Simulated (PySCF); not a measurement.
## Tl²⁺: atomic calculation

- system: Tl²⁺, configuration 1s2 2s2 2p6 3s2 3p6 3d10 4s2 4p6 4d10 4f14 5s2 5p6 5d10 6p1, multiplicity 2.
- method: unrestricted PBE, x2c-TZVPPall plus 1 even-tempered diffuse shell per l, spin-free X2C-1e, Gaussian nucleus (PySCF)

## The program's output (extracts)
```
damping factor = 0
level_shift factor = 0
DIIS = <class 'pyscf.scf.diis.CDIIS'>
diis_start_cycle = 1
diis_space = 10
diis_damp = 0
SCF conv_tol = 1e-09
SCF conv_tol_grad = None
number electrons alpha = 40  beta = 39
XC functionals = PBE
    J. P. Perdew, K. Burke, and M. Ernzerhof.,  Phys. Rev. Lett. 77, 3865 (1996)
    J. P. Perdew, K. Burke, and M. Ernzerhof.,  Phys. Rev. Lett. 78, 1396 (1997)
    J. P. Perdew, K. Burke, and M. Ernzerhof.,  Phys. Rev. Lett. 77, 3865 (1996)
    J. P. Perdew, K. Burke, and M. Ernzerhof.,  Phys. Rev. Lett. 78, 1396 (1997)
cycle= 1 E= -20248.195543107  delta_E= -0.0308  |g|= 0.141  |ddm|= 0.401
cycle= 2 E= -20248.1953456867  delta_E= 0.000197  |g|= 0.127  |ddm|= 0.13
cycle= 3 E= -20248.1973041455  delta_E= -0.00196  |g|= 0.011  |ddm|= 0.0718
cycle= 4 E= -20248.197325074  delta_E= -2.09e-05  |g|= 0.000455  |ddm|= 0.00689
cycle= 5 E= -20248.1973251334  delta_E= -5.94e-08  |g|= 4.18e-05  |ddm|= 0.000442
cycle= 6 E= -20248.1973251341  delta_E= -7.31e-10  |g|= 3.49e-06  |ddm|= 8.4e-05
converged SCF energy = -20248.1973251341  <S^2> = 0.75198961  2S+1 = 2.0019886
```

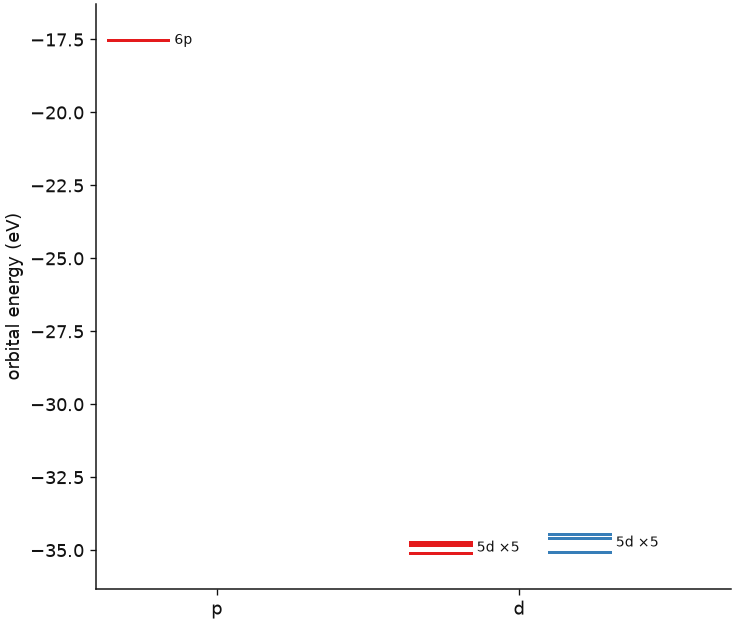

Orbital energies of the mean field, from the top down to −35.1 eV, by angular momentum, α spin at the left of each column and β at the right; ×n counts the orbitals under one label. Empty levels that the record names by l alone aren't drawn. The highest filled orbital is 6p α at −17.5 eV, the lowest empty one s α at −26.8 eV.

## The input
```python
from pyscf import gto, scf, dft, mp, cc
import basis_set_exchange as bse
mol = gto.M(atom="Tl 0 0 0", charge=2, spin=1, symmetry="D2h",
            basis=gto.basis.parse(bse.get_basis("x2c-TZVPPall", elements=["Tl"], fmt="nwchem", augment_diffuse=1)),
            nucmod="G")
mf = dft.UKS(mol, xc="PBE").sfx2c1e()
mf.irrep_nelec = {'Ag': (11, 11), 'B1g': (3, 3), 'B2g': (3, 3), 'B3g': (3, 3), 'Au': (1, 1), 'B1u': (6, 6), 'B2u': (7, 6), 'B3u': (6, 6)}
mf.kernel()
```

The script is an equivalent of what the driver set up; the driver started from orbitals of its own, so the log can be shorter than this script's would be, and it computed the properties (radii, ⟨L²⟩, response) afterwards. It held the occupations shell by shell, which the script's counts by irreducible representation don't always enforce.

## Key numbers

- outcome: converged
- total energy: −20248.1973 hartree
- ⟨S²⟩: 0.752
- ⟨L²⟩: 2.02
- SCF iterations: 6
- hardware: 1 CPU thread, shared host
- CPU time: 4.1 s (integrals apart)

## Remarks

The driver held the occupations shell by shell, and empty s levels lie below the filled 6p. This is not the ground configuration of the species.
